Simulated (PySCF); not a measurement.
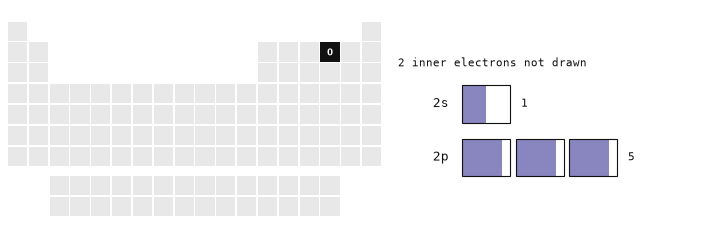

**Figure 1.** Left, the place of oxygen in the periodic table; right, the outer shells of the nominal configuration: a box for each of the 2l + 1 orbitals, shaded by the share of the shell that is filled, with the electron count at the right.

## O: atomic calculation

O, configuration 1s2 2s1 2p5, multiplicity 1. Computed at this level: unrestricted BLYP, aug-cc-pVTZ plus 1 even-tempered diffuse shell per l, non-relativistic, point nucleus (PySCF).

### The input
```python
from pyscf import gto, scf, dft, mp, cc
import basis_set_exchange as bse
mol = gto.M(atom="O 0 0 0", charge=0, spin=0, symmetry="D2h",
            basis=gto.basis.parse(bse.get_basis("aug-cc-pVTZ", elements=["O"], fmt="nwchem", augment_diffuse=1)))
mf = dft.UKS(mol, xc="BLYP")
mf.irrep_nelec = {'Ag': (1, 2), 'B1u': (1, 1), 'B2u': (1, 1), 'B3u': (1, 0)}
mf.kernel()
```

The script is an equivalent of what the driver set up; the driver started from orbitals of its own, so the log can be shorter than this script's would be, and it computed the properties (radii, ⟨L²⟩, response) afterwards. It held the occupations shell by shell, which the script's counts by irreducible representation don't always enforce.

### Output (extracts)
```
damping factor = 0
level_shift factor = 0
DIIS = <class 'pyscf.scf.diis.CDIIS'>
diis_start_cycle = 1
diis_space = 10
diis_damp = 0
SCF conv_tol = 1e-09
SCF conv_tol_grad = None
number electrons alpha = 4  beta = 4
XC functionals = BLYP
    A. D. Becke.,  Phys. Rev. A 38, 3098 (1988)
    C. Lee, W. Yang, and R. G. Parr.,  Phys. Rev. B 37, 785 (1988)
    B. Miehlich, A. Savin, H. Stoll, and H. Preuss.,  Chem. Phys. Lett. 157, 200 (1989)
cycle= 1 E= -74.4818435158516  delta_E= -0.00711  |g|= 0.052  |ddm|= 0.318
cycle= 2 E= -74.4812620207597  delta_E= 0.000581  |g|= 0.0628  |ddm|= 0.153
cycle= 3 E= -74.4826294245711  delta_E= -0.00137  |g|= 0.0052  |ddm|= 0.0888
cycle= 4 E= -74.4826403980152  delta_E= -1.1e-05  |g|= 0.000559  |ddm|= 0.00805
cycle= 5 E= -74.4826405504691  delta_E= -1.52e-07  |g|= 1.12e-05  |ddm|= 0.00101
cycle= 6 E= -74.4826405505258  delta_E= -5.67e-11  |g|= 1.47e-06  |ddm|= 2.82e-05
converged SCF energy = -74.4826405505258  <S^2> = 1.0013727  2S+1 = 2.2372954
```

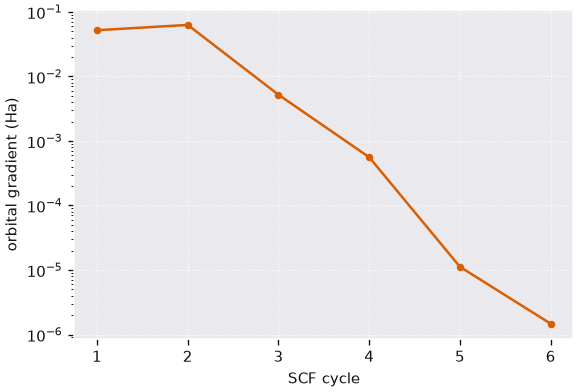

**Figure 2.** Convergence: orbital gradient against the SCF cycle. The residual falls almost steadily, with no more than small rises or pauses. It goes from 0.052 to 1.5×10⁻⁶ in 6 steps.

### Key numbers

```tsv
quantity	value
outcome	converged
total energy	−74.482641 hartree
kinetic energy	74.049006 hartree
⟨S²⟩	1.001
⟨L²⟩	2.01
SCF iterations	6
hardware	1 CPU thread, shared host
CPU time	1 s (integrals apart)
```

### Notes

The driver held the occupations shell by shell, and empty s levels lie below the filled 2p. This is not the ground configuration of the species. ⟨S²⟩ is 1.00 where a pure state of this multiplicity has 0.00, so the determinant is spin-contaminated.
